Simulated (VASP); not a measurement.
**CuPd2F under several levels and settings**

Several runs on CuPd2F, each with its own level, job or cell. The steps: rough relaxation of the start cell, second relaxation, reference run, total energy, forces and stress (rev-vdW-DF2 + U, through ASE), relaxation driven by ASE (revPBE), a single point (PBE, through ASE) and relaxing cell and atoms (rSCAN, through ASE). The cell is generated by rule, not measured, and may not be a known phase.

Main program and level: VASP 6.6.1; PBE, no spin polarisation; plane waves and PAW (Cu, Pd, F), in the first sound run; inputs show where later runs differ.

## Step 1: Starting point

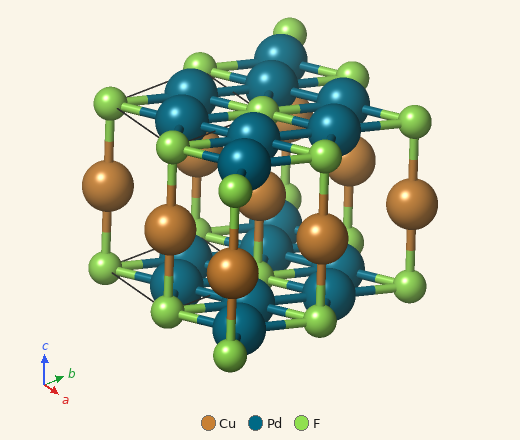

The starting structure, seen slightly off an axis (copper orange, palladium blue, fluorine green). 2×2×1 cells are drawn. Some periodic images of atoms are drawn too.

## Step 2: Rough relaxation of the start cell

The start is only an estimate, so a cheap relaxation brings it near a minimum before any careful run. PBE, the usual starting point, adds the gradient of the density.

Input file INCAR:

```
SYSTEM = CuPd2F
PREC = Normal
ENCUT = 520
EDIFF = 1E-05
NELM = 60
ISMEAR = -1
SIGMA = 0.05
LREAL = .FALSE.
ALGO = Fast
GGA = PE
NBANDS = 25
LORBIT = 11
LWAVE = .FALSE.
LCHARG = .FALSE.
KPAR = 2
IBRION = 2
NSW = 40
ISIF = 3
EDIFFG = -0.04
```

Input file POSCAR:

```
CuPd2F
1.0
    3.3131087800      0.0000000000      0.0000000000
   -1.6565543900      2.8692363700      0.0000000000
    0.0000000000      0.0000000000      3.7338728400
Cu Pd F
1 2 1
Direct
    0.0000000000      0.0000000000      0.5000000000
    0.3333333300      0.6666666700      0.0000000000
    0.6666666700      0.3333333300      0.0000000000
    0.0000000000      0.0000000000      0.0000000000
```

Input file KPOINTS:

```
Automatic mesh
0
Gamma
6 6 5
0 0 0
```

Potentials, in the order of the species: Cu, Pd and F (PBE family, release 64).

Started as:

```bash
mpirun -np 2 vasp_std
```

What it wrote:

```text
[banner, memory and clock lines left out]
running    2 mpi-ranks, on    1 nodes
 distrk:  each k-point on    1 cores,    2 groups
 distr:  one band on    1 cores,    1 groups

 POSCAR found type information on POSCAR CuPdF
 POSCAR found :  3 types and       4 ions
 LDA part: xc-table for (Slater+PW92), standard interpolation
 POSCAR, INCAR and KPOINTS ok, starting setup
 FFT: planning ... GRIDC
 FFT: planning ... GRID_SOFT
 FFT: planning ... GRID
 WAVECAR not read
 entering main loop
       N       E                     dE             d eps       ncg     rms          rms(c)
DAV:   1     0.323660024885E+03    0.32366E+03   -0.19827E+04  1162   0.216E+03
DAV:   2     0.236358577773E+02   -0.30002E+03   -0.28588E+03  1094   0.426E+02
DAV:   3     0.567041576414E+01   -0.17965E+02   -0.17460E+02  1187   0.113E+02
DAV:   4     0.526680505387E+01   -0.40361E+00   -0.40254E+00  1341   0.155E+01
DAV:   5     0.525327434977E+01   -0.13531E-01   -0.13530E-01  1413   0.275E+00    0.724E+01
RMM:   6     0.544562315112E+01    0.19235E+00   -0.11411E+01  1081   0.426E+01    0.363E+01
RMM:   7     0.498496741360E+01   -0.46066E+00   -0.12290E+01  1224   0.376E+01    0.428E+01
RMM:   8     0.648235872047E+01    0.14974E+01   -0.83577E+00  1122   0.378E+01    0.858E+00
RMM:   9     0.719490307609E+01    0.71254E+00   -0.93748E-01  1127   0.130E+01    0.327E+00
RMM:  10     0.723253239137E+01    0.37629E-01   -0.82501E-02  1256   0.234E+00    0.300E+00
RMM:  11     0.723801829651E+01    0.54859E-02   -0.12660E-02  1282   0.726E-01    0.296E+00
RMM:  12     0.726451493079E+01    0.26497E-01   -0.46992E-03  1164   0.649E-01    0.259E+00
RMM:  13     0.732900418587E+01    0.64489E-01   -0.51863E-02  1416   0.183E+00    0.120E+00
RMM:  14     0.732358187873E+01   -0.54223E-02   -0.33613E-03  1198   0.722E-01    0.176E+00
RMM:  15     0.732220578322E+01   -0.13761E-02   -0.82353E-04  1163   0.203E-01    0.187E+00
RMM:  16     0.731662896175E+01   -0.55768E-02   -0.13301E-03  1173   0.431E-01    0.205E+00
RMM:  17     0.733676153328E+01    0.20133E-01   -0.21630E-02  1521   0.166E+00    0.117E+00
RMM:  18     0.733842089360E+01    0.16594E-02   -0.72378E-04  1179   0.319E-01    0.104E+00
RMM:  19     0.734121655017E+01    0.27957E-02   -0.12121E-02  1559   0.122E+00    0.416E-01
RMM:  20     0.734103330057E+01   -0.18325E-03   -0.43061E-04  1192   0.254E-01    0.278E-01
RMM:  21     0.734131478882E+01    0.28149E-03   -0.41546E-04   983   0.260E-01    0.199E-01
RMM:  22     0.734129773316E+01   -0.17056E-04   -0.54735E-05   895   0.711E-02    0.822E-02
RMM:  23     0.734132280521E+01    0.25072E-04   -0.19758E-05   703   0.572E-02    0.701E-02
RMM:  24     0.734132425590E+01    0.14507E-05   -0.61127E-06   614   0.220E-02
   1 F= 0.73413243E+01 E0= 0.73507455E+01  d E =0.734132E+01
 curvature:   0.00 expect dE= 0.000E+00 dE for cont linesearch  0.000E+00
 trial: gam= 0.00000 g(F)=  0.195E-42 g(S)=  0.239E+03 ort = 0.000E+00 (trialstep = 0.100E+01)
 search vector abs. value=  0.239E+03
 bond charge predicted
       N       E                     dE             d eps       ncg     rms          rms(c)
DAV:   1    -0.410146634954E+03   -0.41749E+03   -0.18009E+04  1705   0.534E+02BRMIX: very serious problems
 the old and the new charge density differ
 old charge density:    38.00000 new   38.00039
BRMIX: very serious problems
 the old and the new charge density differ
 old charge density:    38.00000 new   38.00039
    0.957E+01
RMM:   2    -0.123639496177E+03    0.28651E+03   -0.99196E+02  1101   0.186E+02    0.719E+01
RMM:   3     0.111223111842E+03    0.23486E+03   -0.58028E+02  1075   0.137E+02    0.454E+01
RMM:   4     0.953226900311E+02   -0.15900E+02   -0.10306E+02  1079   0.613E+01    0.299E+01
RMM:   5     0.108235223041E+03    0.12913E+02   -0.91757E+00  1079   0.151E+01    0.217E+01
RMM:   6     0.101153108218E+03   -0.70821E+01   -0.22118E+01  1130   0.211E+01    0.278E+01
RMM:   7     0.118795863907E+03    0.17643E+02   -0.90859E+00  1087   0.153E+01    0.171E+01
RMM:   8     0.117189555243E+03   -0.16063E+01   -0.69193E+00  1100   0.121E+01    0.122E+01
RMM:   9     0.113761792632E+03   -0.34278E+01   -0.18215E+00  1123   0.554E+00    0.136E+01
RMM:  10     0.113251216823E+03   -0.51058E+00   -0.71825E-01  1074   0.463E+00    0.132E+01
RMM:  11     0.115490594133E+03    0.22394E+01   -0.57949E-01  1091   0.373E+00    0.119E+01
RMM:  12     0.117762790283E+03    0.22722E+01   -0.64547E-01  1133   0.363E+00    0.103E+01
RMM:  13     0.118248805194E+03    0.48601E+00   -0.24059E-01  1123   0.115E+00    0.991E+00
RMM:  14     0.118119036565E+03   -0.12977E+00   -0.37172E-01  1176   0.498E-01    0.996E+00
RMM:  15     0.118984965712E+03    0.86593E+00   -0.34098E-01  1262   0.154E+00    0.922E+00
RMM:  16     0.119579047059E+03    0.59408E+00   -0.19006E-01  1201   0.105E+00    0.849E+00
RMM:  17     0.120212536954E+03    0.63349E+00   -0.36573E-01  1391   0.149E+00    0.333E+00
RMM:  18     0.120008679338E+03   -0.20386E+00   -0.79352E-01  1101   0.654E-01    0.382E+00
RMM:  19     0.119841252546E+03   -0.16743E+00   -0.74264E-02  1199   0.618E-01    0.661E+00
RMM:  20     0.119001539748E+03   -0.83971E+00   -0.70262E-01  1662   0.275E+00    0.134E+01
RMM:  21     0.119925790842E+03    0.92425E+00   -0.18426E-01  1480   0.198E+00    0.728E+00
RMM:  22     0.120063820855E+03    0.13803E+00   -0.67978E-02  1452   0.115E+00    0.436E+00
RMM:  23     0.119874195862E+03   -0.18962E+00   -0.13547E-01  1237   0.892E-01    0.729E+00
RMM:  24     0.119782161964E+03   -0.92034E-01   -0.67975E-02  1143   0.341E-01    0.796E+00
RMM:  25     0.119915296776E+03    0.13313E+00   -0.27877E-02  1242   0.586E-01    0.708E+00
RMM:  26     0.119936235932E+03    0.20939E-01   -0.10085E-02  1137   0.225E-01    0.684E+00
RMM:  27     0.119907044932E+03   -0.29191E-01   -0.50249E-03  1095   0.129E-01    0.710E+00
RMM:  28     0.119892680945E+03   -0.14364E-01   -0.41629E-03  1158   0.221E-01    0.732E+00
RMM:  29     0.119818956336E+03   -0.73725E-01   -0.11956E-02  1391   0.452E-01    0.804E+00
RMM:  30     0.119692622868E+03   -0.12633E+00   -0.10393E-02  1465   0.406E-01    0.908E+00
RMM:  31     0.119928363714E+03    0.23574E+00   -0.17008E-02  1598   0.573E-01    0.732E+00
[...]
RMM:  49     0.120135619910E+03   -0.11388E-03   -0.88484E-04   298   0.739E-03    0.364E-02
RMM:  50     0.120135574070E+03   -0.45840E-04   -0.53705E-04   174   0.599E-03    0.357E-02
RMM:  51     0.120135512230E+03   -0.61839E-04   -0.59901E-04   261   0.642E-03    0.383E-02
RMM:  52     0.120135481913E+03   -0.30318E-04   -0.38617E-04   175   0.572E-03    0.355E-02
RMM:  53     0.120135432978E+03   -0.48935E-04   -0.41116E-04   182   0.532E-03    0.356E-02
RMM:  54     0.120135404973E+03   -0.28005E-04   -0.28060E-04   146   0.464E-03    0.354E-02
RMM:  55     0.120135375605E+03   -0.29368E-04   -0.28906E-04   110   0.433E-03    0.357E-02
RMM:  56     0.120135358806E+03   -0.16799E-04   -0.20514E-04   109   0.430E-03    0.359E-02
RMM:  57     0.120135341647E+03   -0.17159E-04   -0.20255E-04   125   0.463E-03    0.356E-02
RMM:  58     0.120135325477E+03   -0.16170E-04   -0.14844E-04   107   0.456E-03    0.357E-02
RMM:  59     0.120135310078E+03   -0.15399E-04   -0.14791E-04    99   0.398E-03    0.377E-02
RMM:  60     0.120135305075E+03   -0.50035E-05   -0.11004E-04   103   0.380E-03
|                                                                             |
|           W    W    AA    RRRRR   N    N  II  N    N   GGGG   !!!           |
|           W    W   A  A   R    R  NN   N  II  NN   N  G    G  !!!           |
|           W    W  A    A  R    R  N N  N  II  N N  N  G       !!!           |
|           W WW W  AAAAAA  RRRRR   N  N N  II  N  N N  G  GGG   !            |
|           WW  WW  A    A  R   R   N   NN  II  N   NN  G    G                |
|           W    W  A    A  R    R  N    N  II  N    N   GGGG   !!!           |
|                                                                             |
|     The electronic self-consistency was not achieved in the given           |
|     number of steps (NELM). The forces and other quantities evaluated       |
|     might not be reliable so examine the results carefully. If you find     |
|     spurious results, we suggest increasing NELM, if you were close to      |
|     convergence or switching to a different ALGO or adjusting the           |
|     density mixing parameters otherwise.                                    |
|                                                                             |

   2 F= 0.12013531E+03 E0= 0.12017683E+03  d E =0.112794E+03
[...]
|     The electronic self-consistency was not achieved in the given           |
[... from here on, the cycles between the ionic steps are left out ...]
   3 F= 0.43880463E+03 E0= 0.43881120E+03  d E =0.431463E+03
[...]
|     The electronic self-consistency was not achieved in the given           |
   4 F= -.11797908E+02 E0= -.11788883E+02  d E =-.191392E+02
   5 F= -.13759723E+02 E0= -.13746223E+02  d E =-.211010E+02
   6 F= -.13761911E+02 E0= -.13745680E+02  d E =-.211032E+02
   7 F= -.13836589E+02 E0= -.13822458E+02  d E =-.746783E-01
   8 F= -.13858663E+02 E0= -.13846194E+02  d E =-.967524E-01
   9 F= -.13859433E+02 E0= -.13847188E+02  d E =-.975224E-01
  10 F= -.13859793E+02 E0= -.13847505E+02  d E =-.978824E-01
  11 F= -.13859725E+02 E0= -.13847441E+02  d E =-.978146E-01
 curvature:  -0.41 expect dE=-0.458E-03 dE for cont linesearch -0.124E-04
 ZBRENT: accuracy reached
 trial: gam=-0.00407 g(F)=  0.883E-42 g(S)=  0.110E-02 ort =-0.183E-02 (trialstep = 0.100E+01)
 search vector abs. value=  0.112E-02
 bond charge predicted
       N       E                     dE             d eps       ncg     rms          rms(c)
DAV:   1    -0.138767136150E+02   -0.16987E-01   -0.30779E-01  1332   0.800E+00    0.106E+00
RMM:   2    -0.138721836704E+02    0.45299E-02   -0.10737E-01  1082   0.414E+00    0.977E-01
RMM:   3    -0.138619558957E+02    0.10228E-01   -0.50741E-02  1132   0.289E+00    0.524E-01
RMM:   4    -0.138595304155E+02    0.24255E-02   -0.43347E-03  1108   0.711E-01    0.129E-01
RMM:   5    -0.138593972963E+02    0.13312E-03   -0.83465E-04  1107   0.335E-01    0.115E-01
RMM:   6    -0.138593274146E+02    0.69882E-04   -0.34766E-04  1074   0.182E-01    0.225E-02
RMM:   7    -0.138593317749E+02   -0.43603E-05   -0.84998E-05   902   0.898E-02
  12 F= -.13859332E+02 E0= -.13847279E+02  d E =0.393657E-03
 trial-energy change:    0.000394  1 .order   -0.000259   -0.001114    0.000597
 step:   0.6525(harm=  0.6525)  dis= 0.00000  next Energy=   -13.860088 (dE=-0.363E-03)
 reached required accuracy - stopping structural energy minimisation
```

Elapsed: 95 s, on 2 MPI ranks of Intel Xeon Platinum 8259CL at 2.50GHz (Skylake/Cascade Lake), shared host; peak memory 0.26 GiB.

Lines that name or quote the potential files are left out of all logs, and their timing lines are given in words.

Parts of OUTCAR (step 2):

```text
ion  position               nearest neighbor table
   1  0.000  0.000  0.500-   4 1.87   4 1.87   2 2.67   2 2.67   3 2.67   3 2.67   3 2.67   3 2.67
                             2 2.67   2 2.67   3 2.67   3 2.67   2 2.67   2 2.67
   2  0.333  0.667  0.000-   4 1.91   3 1.91   3 1.91   4 1.91   4 1.91   3 1.91   1 2.67   1 2.67
                             1 2.67   1 2.67   1 2.67   1 2.67
   3  0.667  0.333  0.000-   4 1.91   2 1.91   2 1.91   4 1.91   4 1.91   2 1.91   1 2.67   1 2.67
                             1 2.67   1 2.67   1 2.67   1 2.67
   4  0.000  0.000  0.000-   1 1.87   1 1.87   3 1.91   2 1.91   3 1.91   2 1.91   3 1.91   2 1.91

  LATTYP: Found a hexagonal cell.
 ALAT       =     3.3131087800
 C/A-ratio  =     1.1269997721

 Subroutine GETGRP returns: Found 24 space group operations
 (whereof 24 operations were pure point group operations)

The static configuration has the point symmetry D_6h.

 Found     21 irreducible k-points:

   k-points           NKPTS =     21   k-points in BZ     NKDIM =     21   number of bands    NBANDS=     25

   dimension x,y,z NGX =    18 NGY =   18 NGZ =   24
   dimension x,y,z NGXF=    36 NGYF=   36 NGZF=   48

   ENCUT  =  520.0 eV  38.22 Ry    6.18 a.u.   6.16  6.16  6.94*2*pi/ulx,y,z

   NELECT =      38.0000    total number of electrons

 k-points in reciprocal lattice and weights: Automatic mesh
   0.00000000  0.00000000  0.00000000       0.006
   0.16666667 -0.00000000  0.00000000       0.033
   0.33333333  0.00000000  0.00000000       0.033
   0.50000000  0.00000000  0.00000000       0.017
   0.16666667  0.16666667  0.00000000       0.033
   0.33333333  0.16666667  0.00000000       0.067
   0.33333333  0.33333333  0.00000000       0.011
   0.00000000  0.00000000  0.20000000       0.011
   0.16666667 -0.00000000  0.20000000       0.067
[...]
0.33333333  0.16666667  0.40000000       0.133
   0.33333333  0.33333333  0.40000000       0.022

 average (electrostatic) potential at core
       1 -64.6576       2 -73.9295       3 -73.9295       4 -76.2073

 E-fermi :   5.7233

 k-point     1 :       0.0000    0.0000    0.0000
  band No.  band energies     occupation
    ...
     16       4.9331      2.00000
     17       5.0351      2.00000
     18       5.0352      2.00000
     19       5.4102      1.99620
     20       5.4102      1.99619
     21      12.5268      0.00000
     22      12.6668      0.00000
     23      12.8162      0.00000
     24      12.8167      0.00000
     25      13.7825      0.00000

 k-point     2 :       0.1667   -0.0000    0.0000
  band No.  band energies     occupation
    ...
     16       4.8716      2.00000
     17       4.9537      2.00000
     18       5.1599      1.99997
     19       5.2005      1.99994
     20       5.4224      1.99514
     21      10.5636      0.00000
     22      11.6324      0.00000
     23      12.3777      0.00000
     24      12.9841      0.00000
     25      15.0429      0.00000

 k-point     3 :       0.3333    0.0000    0.0000
  band No.  band energies     occupation
    ...
     16       4.8872      2.00000
     17       4.9081      2.00000
     18       5.1684      1.99997
     19       5.3588      1.99864
     20       5.4502      1.99155
     21       8.4097      0.00000
     22      10.5969      0.00000
     23      11.9493      0.00000
     24      14.1712      0.00000
     25      16.3078      0.00000

  Total        0.1147682      0.1147682      0.0229416      0.0000000      0.0000000     -0.0000000
  in kB        3.0167806      3.0167806      0.6030385      0.0000000      0.0000000     -0.0000000
  external PRESSURE =       2.2121999 kB  Pullay stress =       0.0000000 kB

  energy-cutoff  :      520.00
  volume of cell :       60.95
      direct lattice vectors                 reciprocal lattice vectors
     4.322547084  0.000000000  0.000000000     0.231345080  0.133567144 -0.000000000
    -2.161273542  3.743435586 -0.000000000     0.000000000  0.267134288 -0.000000000
    -0.000000000  0.000000000  3.766849138    -0.000000000  0.000000000  0.265473865

 POSITION                                       TOTAL-FORCE (eV/Angst)
 -----------------------------------------------------------------------------------
      2.16127      3.74344      1.88342        -0.000000     -0.000000      0.000000
     -0.00000      2.49562     -0.00000         0.000000     -0.000000      0.000000
      2.16127      1.24781      3.76685        -0.000000     -0.000000     -0.000000
      2.16127      3.74344      3.76685        -0.000000      0.000000      0.000000
 -----------------------------------------------------------------------------------
    total drift:                                0.000000      0.000000     -0.000000

  FREE ENERGIE OF THE ION-ELECTRON SYSTEM (eV)
  ---------------------------------------------------
  free  energy   TOTEN  =       -13.8593317749 eV

  energy  without entropy=      -13.8352270954  energy(sigma->0) =      -13.84727944

 reached required accuracy - stopping structural energy minimisation

 total charge
# of ion       s       p       d       tot
------------------------------------------
    1        0.320   0.227   9.273   9.820
    2        0.419   0.281   8.643   9.343
    3        0.419   0.281   8.643   9.343
    4        1.837   4.380   0.000   6.217
--------------------------------------------------
tot          2.994   5.168  26.560  34.722

[... 3 further parts left out ...]
```

This run has no spin polarisation, although Cu can carry a moment. The k-mesh is coarse for a metal. LASPH is off, so gradient terms of the non-spherical density inside the spheres are left out; for open d or f shells this can shift gaps and moments. This relaxation is a rough one on cheap settings, only to bring the start near its minimum. After so large a change of volume the plane waves of the start cell no longer fit, so the final stress carries a basis-set error. The run keeps the 24 symmetry operations of its start, so it cannot find a distortion of lower symmetry.

Relaxation path:

```tsv
step	energy less that of the first step (eV)	largest force (eV/Å)	pressure (GPa)	volume (Å³)
1	0.0000	0.0000	330.43	35.49
2	112.7940	0.0000	-251.58	216.94
3	431.4633	0.0000	80.39	54.78
4	-19.1392	0.0000	12.26	61.43
5	-21.1010	0.0000	-1.38	63.37
6	-21.1032	0.0000	-3.05	64.03
7	-21.1779	0.0000	-1.78	62.58
8	-21.2000	0.0000	-1.00	61.60
9	-21.2008	0.0000	-0.07	61.18
10	-21.2011	0.0000	-0.69	61.32
11	-21.2010	0.0000	-0.38	61.27
12	-21.2007	0.0000	0.22	60.95
```

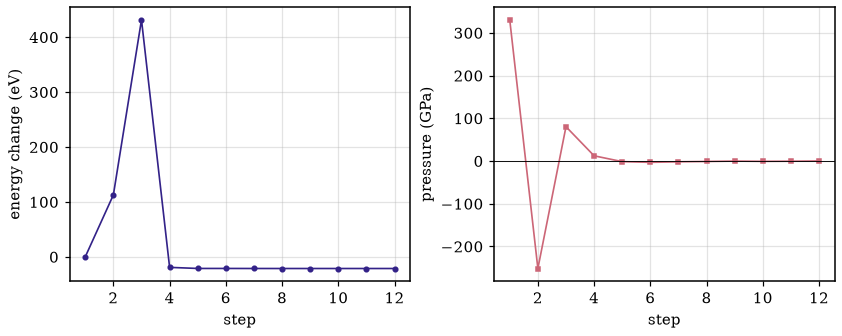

Energy and pressure along the relaxation.

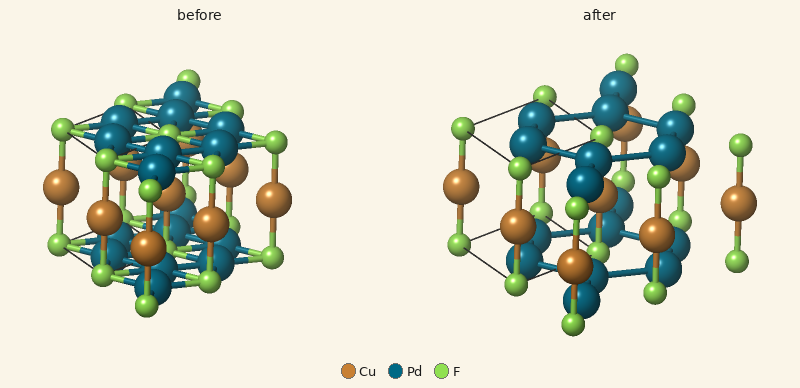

Before and after, at one scale.

```tsv
cell as run	before	after	change
a (Å)	3.313	4.323	+30.5 %
b (Å)	3.313	4.323	+30.5 %
c (Å)	3.734	3.767	+0.9 %
volume (Å³/atom)	8.87	15.24	+71.7 %
```

Final coordinates:

```
Cu Pd F
1.0
     4.32255    0.00000    0.00000
    -2.16127    3.74344    0.00000
     0.00000    0.00000    3.76685
Cu Pd F
1 2 1
Direct
  0.00000 0.00000 0.50000
  0.33333 0.66667 0.00000
  0.66667 0.33333 0.00000
  0.00000 0.00000 0.00000
```

This step gave:

| Quantity | Value |
| --- | --- |
| electrons | 38 |
| bands | 25 |
| irreducible k-points | 21 |
| symmetry operations | 24 |
| free energy (TOTEN) | -13.86 eV |
| energy at zero smearing | -13.85 eV |
| Fermi energy | 5.723 eV |
| pressure | 0.2212 GPa |
| metallic | yes |
| SCF cycles over all ionic steps | 274 |

It ends with forces that vanish by symmetry and a pressure of 0.22 GPa.

[end of part 1 of 4]

[Lines on the potential files, build, host, timing and source positions are cut from VASP's logs without a mark.]

[Logs are printed without paths, hosts, clocks, repeated set-up lines and the standing remarks that a program may print on its own settings, such as how far it seeks lower states.]

[Hosts, paths, dates, database ids (printed as entryN), source tags and the programs' standing remarks are cut or masked in the printed files.]

[A measured line is paired with the nearest computed mode of its activity, which favours agreement.]

[In band tables of VASP the shares of atoms and orbitals are scaled to a sum of 1 inside the atoms' spheres.]
